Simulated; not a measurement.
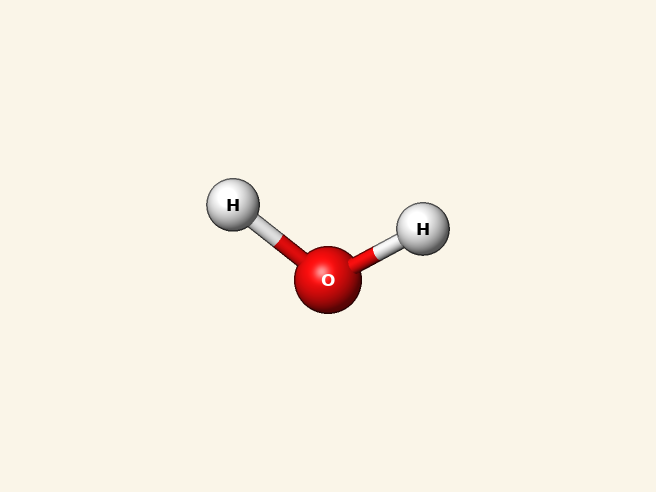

Rendered structure (ball-and-stick style).

The computed structure is the end point of a PBE0-D4/def2-TZVP optimisation.

What is the molecular formula?

H2O, 3 atoms: 2 hydrogen and 1 oxygen.

Which point group does it belong to?

C2v.

Cost: the PBE0-D4/def2-TZVP relaxation behind this (3 atoms in its input) took 0.5 s of wall time on 8 threads of Arm Neoverse V1. The host was shared, and the program was a development build.
